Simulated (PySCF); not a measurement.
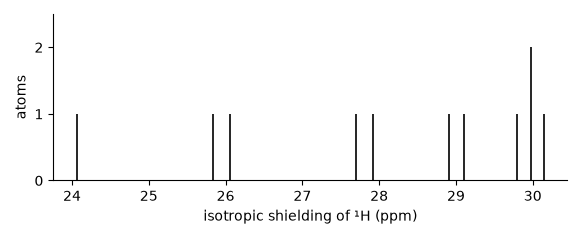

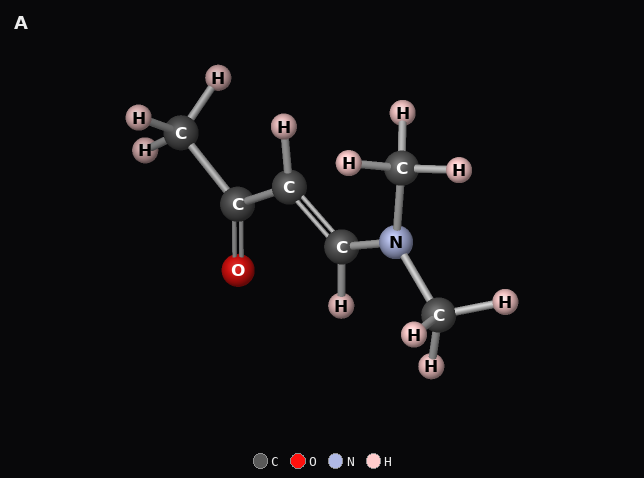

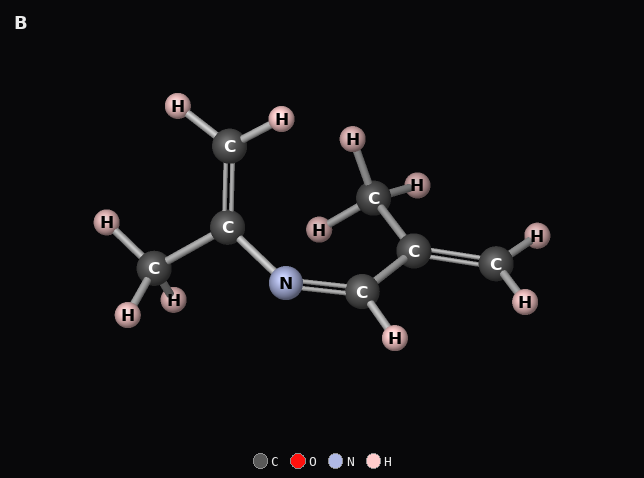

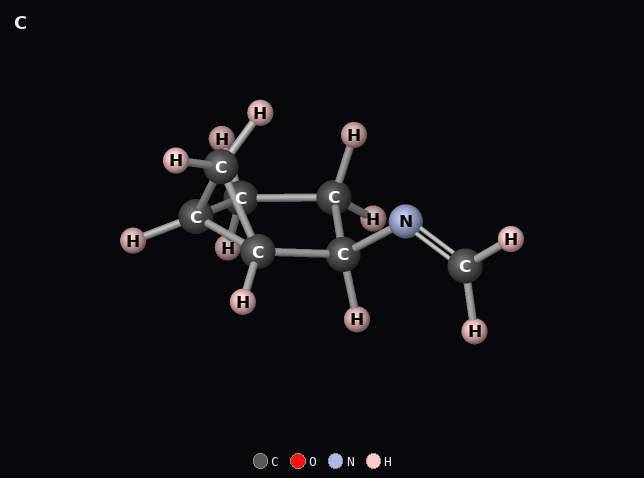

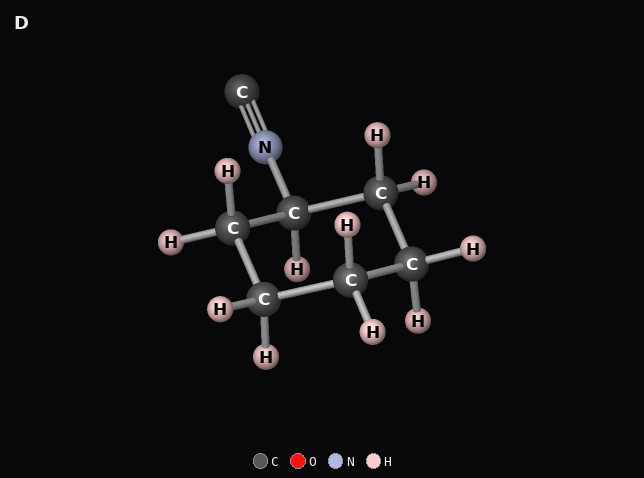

The sticks are computed shieldings of one of the molecules, for one fixed geometry (GFN2-xTB) with near-equal lines merged to their mean. Low shielding means a high chemical shift. Method: GIAO PBE0/pcSseg-1 NMR shielding, non-relativistic, gas phase (PySCF 2.14.0).

Match the spectrum to a structure.

Answer. B, `C=C(C)/C=N\C(=C)C`. Its 11 H atoms give lines at 24.06, 25.84, 26.05, 27.70, 27.92, 28.91, 29.10, 29.80, 29.98 (2 atoms), 30.15 ppm.

Time and hardware: 4 timed runs behind this (PBE0/pcSseg-1 NMR shielding; inputs of 19 atoms) took 27 to 33 s of wall time each, on one thread (processor not recorded).
